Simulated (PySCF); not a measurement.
**Calculation of the molecule and its ions, with input and output: C$_{3}$H$_{3}$ (charge +1)**

- system: C$_{3}$H$_{3}$, charge +1
- method: EOM-CCSD/6-311++G(2d,2p), RHF (PySCF 2.14.0)

The geometry was optimised with HF/def2-SVP.

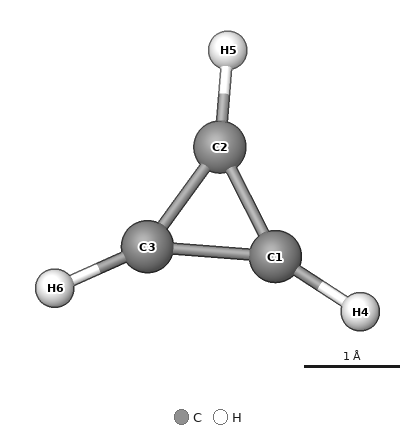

Fig. 1: The structure (ball-and-stick view, seen at a tilt; atoms are numbered from 1 in the order of the input). Bond lengths as drawn: C–C 1.35 Å and C–H 1.08 Å.

**Summary**

```csv
quantity,value
outcome,converged
total energy,−115.442552 hartree
SCF energy,−115.038301 hartree
correlation energy,−0.404252 hartree
basis functions,111
T1 diagnostic,0.009
HOMO of the SCF reference,−20.93 eV
LUMO of the SCF reference,−3.37 eV
ionisation energy,"20.74, 20.74 eV"
hardware,"1 thread of Intel Xeon @ 2.50GHz (Skylake/Cascade Lake), 189 GiB of memory available, shared host"
wall time,52 s
peak memory,0.88 GiB
```

**Notes**

The record of the run, not the program, notes: dipole of an ion depends on the origin.

**The input (input.py)**
```python
# c1c[cH+]1
import numpy
from pyscf import gto, cc

mol = gto.M(
    atom=[
    ('C', (-0.744308, -0.076220, -0.285842)),
    ('C', (0.576238, 0.178783, -0.412816)),
    ('C', (0.054985, -0.094201, 0.803093)),
    ('H', (-1.724799, -0.185392, -0.730658)),
    ('H', (1.427762, 0.423439, -1.034331)),
    ('H', (0.183962, -0.228082, 1.869266)),
],
    charge=1,
    verbose=4,
    max_memory=1860,
    basis='6-311++g(2d,2p)',
    spin=0,
)

mf = mol.RHF()
mf.kernel()

mycc = cc.CCSD(mf, frozen=3)
mycc.kernel()
etot = mycc.e_tot
print('E(%s) = %.9f' % ('EOM-CCSD', etot))

e, vec = mycc.ipccsd(nroots=2)
roots = numpy.atleast_1d(e) * 27.211386
print('EOM-IP-CCSD roots (eV)')
for i, w in enumerate(roots, 1):
    print('%3d %10.4f' % (i, w))
```

Run as:
```bash
OMP_NUM_THREADS=1 python input.py
```

**Log**
```
PySCF version 2.14.0

[INPUT] num. atoms = 6
[INPUT] num. electrons = 20
[INPUT] charge = 1
[INPUT] spin (= nelec alpha-beta = 2S) = 0
[INPUT] symmetry False subgroup None
[INPUT] Mole.unit = angstrom
[INPUT] Symbol           X                Y                Z      unit          X                Y                Z       unit  Magmom
[INPUT]  1 C     -0.744308000000  -0.076220000000  -0.285842000000 AA   -1.406538272323  -0.144034925214  -0.540163094898 Bohr   0.0
[INPUT]  2 C      0.576238000000   0.178783000000  -0.412816000000 AA    1.088932002567   0.337850905728  -0.780109179838 Bohr   0.0
[INPUT]  3 C      0.054985000000  -0.094201000000   0.803093000000 AA    0.103906590959  -0.178014090660   1.517625822555 Bohr   0.0
[INPUT]  4 H     -1.724799000000  -0.185392000000  -0.730658000000 AA   -3.259397729924  -0.350340105685  -1.380743510722 Bohr   0.0
[INPUT]  5 H      1.427762000000   0.423439000000  -1.034331000000 AA    2.698079151061   0.800183740460  -1.954602312148 Bohr   0.0
[INPUT]  6 H      0.183962000000  -0.228082000000   1.869266000000 AA    0.347637797327  -0.431012513943   3.532400793961 Bohr   0.0

nuclear repulsion = 59.7025954773636
number of shells = 51
number of NR pGTOs = 156
number of NR cGTOs = 111
basis = 6-311++g(2d,2p)
ecp = {}

******** <class 'pyscf.scf.hf.RHF'> ********
method = RHF
initial guess = minao
damping factor = 0
level_shift factor = 0
DIIS = <class 'pyscf.scf.diis.CDIIS'>
diis_start_cycle = 1
diis_space = 8
diis_damp = 0
SCF conv_tol = 1e-09
SCF conv_tol_grad = None
SCF max_cycles = 50
direct_scf = True
direct_scf_tol = 1e-13
Set gradient conv threshold to 3.16228e-05
Initial guess from minao.
init E= -116.205892914334
  HOMO = -0.353223256433584  LUMO = 0.025694749908511  gap/eV = 10.31088
cycle= 1 E= -114.96237695185  delta_E= 1.24  |g|= 0.447  |ddm|= 1.83
  HOMO = -0.853498953732398  LUMO = -0.187903886346311  gap/eV = 18.11176
cycle= 2 E= -115.03186514798  delta_E= -0.0695  |g|= 0.157  |ddm|= 0.647
  HOMO = -0.765937019656634  LUMO = -0.124278379085671  gap/eV = 17.46042
cycle= 3 E= -115.037825441767  delta_E= -0.00596  |g|= 0.0338  |ddm|= 0.174
  HOMO = -0.768569203388438  LUMO = -0.123080527863423  gap/eV = 17.56464
cycle= 4 E= -115.038294452699  delta_E= -0.000469  |g|= 0.0037  |ddm|= 0.0619
  HOMO = -0.769256785822181  LUMO = -0.123642781077341  gap/eV = 17.56805
cycle= 5 E= -115.038300539488  delta_E= -6.09e-06  |g|= 0.000419  |ddm|= 0.00549
  HOMO = -0.769307157929417  LUMO = -0.123682705586499  gap/eV = 17.56834
cycle= 6 E= -115.03830062185  delta_E= -8.24e-08  |g|= 4.9e-05  |ddm|= 0.00147
  HOMO = -0.769300469146492  LUMO = -0.123682347290206  gap/eV = 17.56816
cycle= 7 E= -115.038300623219  delta_E= -1.37e-09  |g|= 7.77e-06  |ddm|= 0.000221
  HOMO = -0.769300317206698  LUMO = -0.123683355314207  gap/eV = 17.56813
cycle= 8 E= -115.03830062325  delta_E= -3.09e-11  |g|= 2.37e-06  |ddm|= 1.21e-05
  HOMO = -0.769300108034502  LUMO = -0.123683209839029  gap/eV = 17.56813
Extra cycle  E= -115.038300623251  delta_E= -1.42e-12  |g|= 1.22e-06  |ddm|= 4.12e-06
converged SCF energy = -115.038300623251

******** <class 'pyscf.cc.ccsd.CCSD'> ********
CC2 = 0
CCSD nocc = 7, nmo = 108
frozen orbitals 3
max_cycle = 50
direct = 0
conv_tol = 1e-07
conv_tol_normt = 1e-05
diis_space = 6
diis_start_cycle = 0
diis_start_energy_diff = 1e+09
Init t2, MP2 energy = -115.420824931147  E_corr(MP2) -0.382524307895444
Init E_corr(CCSD) = -0.382524307895854
cycle = 1  E_corr(CCSD) = -0.391945438493658  dE = -0.0094211306  norm(t1,t2) = 0.0432425
cycle = 2  E_corr(CCSD) = -0.402051435936497  dE = -0.0101059974  norm(t1,t2) = 0.0135068
cycle = 3  E_corr(CCSD) = -0.403403936718384  dE = -0.00135250078  norm(t1,t2) = 0.00474318
cycle = 4  E_corr(CCSD) = -0.40429627391633  dE = -0.000892337198  norm(t1,t2) = 0.00153258
cycle = 5  E_corr(CCSD) = -0.404256910541363  dE = 3.9363375e-05  norm(t1,t2) = 0.000306051
cycle = 6  E_corr(CCSD) = -0.404248035964183  dE = 8.87457718e-06  norm(t1,t2) = 5.93126e-05
cycle = 7  E_corr(CCSD) = -0.404251490529543  dE = -3.45456536e-06  norm(t1,t2) = 1.64755e-05
cycle = 8  E_corr(CCSD) = -0.404251936889933  dE = -4.46360389e-07  norm(t1,t2) = 3.31287e-06
cycle = 9  E_corr(CCSD) = -0.404251815959622  dE = 1.2093031e-07  norm(t1,t2) = 1.09007e-06
cycle = 10  E_corr(CCSD) = -0.40425180978497  dE = 6.17465223e-09  norm(t1,t2) = 3.6593e-07
```

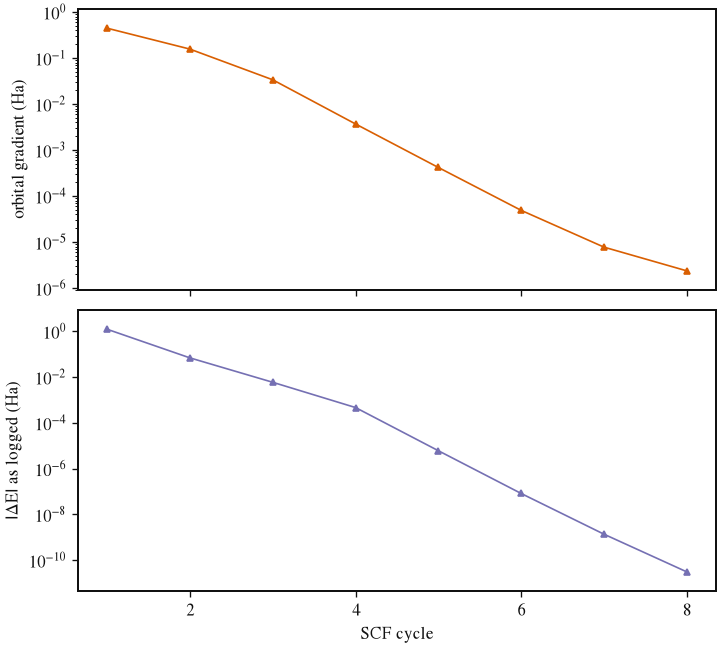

Fig. 2: Convergence of the self-consistent field: orbital gradient and size of the energy change against the SCF cycle. The residual falls at every step.

```
CCSD converged
E(CCSD) = -115.4425524330361  E_corr = -0.4042518097849699
E(EOM-CCSD) = -115.442552433

******** <class 'pyscf.cc.eom_rccsd.EOMIP'> ********
max_space = 20
max_cycle = 50
conv_tol = 1e-07
partition = None
EOM-CCSD root 0 E = 0.7622156391833378  qpwt = 0.963908  conv = True
EOM-CCSD root 1 E = 0.7622837507510233  qpwt = 0.963908  conv = True
EOM-IP-CCSD roots (eV)
  1    20.7409
  2    20.7428
```

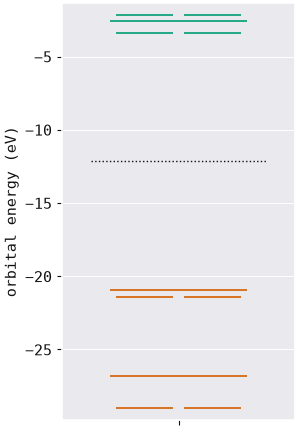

Fig. 3: Orbital energies near the frontier (SCF reference); the dotted line parts filled from empty levels, and levels within 0.02 eV of each other stand side by side. Highest filled −20.93 eV, lowest empty −3.37 eV, 17.56 eV apart.
